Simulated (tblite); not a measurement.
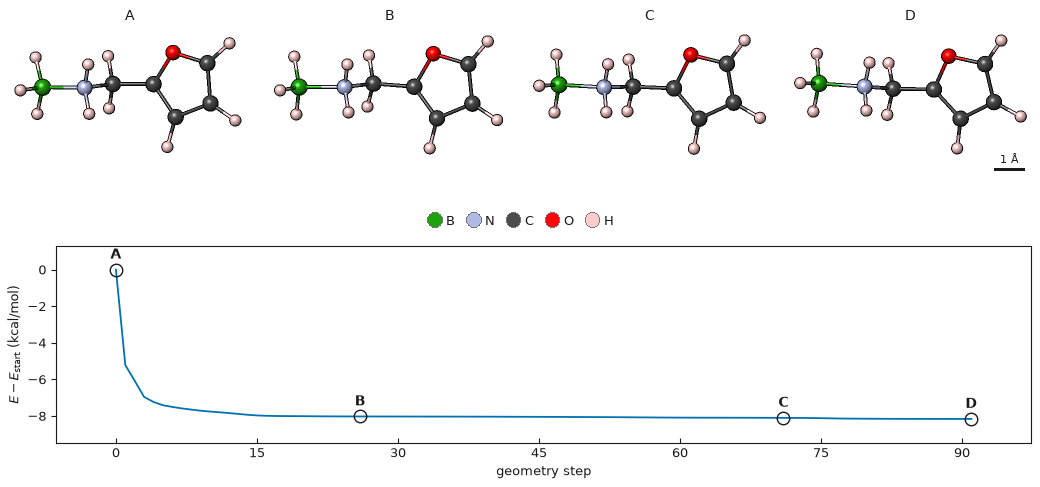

Frames of a relaxation of C$_{5}$H$_{10}$BNO, marked on the history of the run. Style: ball-and-stick. Shown face on.

These are results of GFN2-xTB geometry optimisation, gas phase (tblite 0.8.0), not measurements. 

> What happens along the run?

After 91 geometry steps the energy has fallen by 8.16 kcal/mol. The largest move after the best rigid fit is that of an H atom, 0.47 Å. By element the largest moves are H 0.47 Å, O 0.25 Å, C 0.24 Å, B 0.18 Å, N 0.04 Å. Among the contacts that change: B–N 1.528 → 1.645 Å, C–C 1.373 → 1.417 Å, H–N 1.053 → 1.016 Å, C–O 1.321 → 1.355 Å. Among the angles between lasting bonds that change: O–C–H 124.4° → 117.2°, C–C–C 125.7° → 132.3°, C–C–O 124.3° → 117.9°. From step 0 to 26: the B atom moves most (0.12 Å), energy −8.02 kcal/mol. From step 26 to 71: an H atom moves most (0.20 Å), energy −0.08 kcal/mol. From step 71 to 91: H atoms move most (0.19 Å), energy −0.06 kcal/mol.

Cost: the GFN2-xTB geometry optimisation behind this (18 atoms in its input) took 0.43 s (wall time) on one thread of Arm Neoverse V2, with a peak memory of 0.17 GiB. The host was shared, so the time is rough.
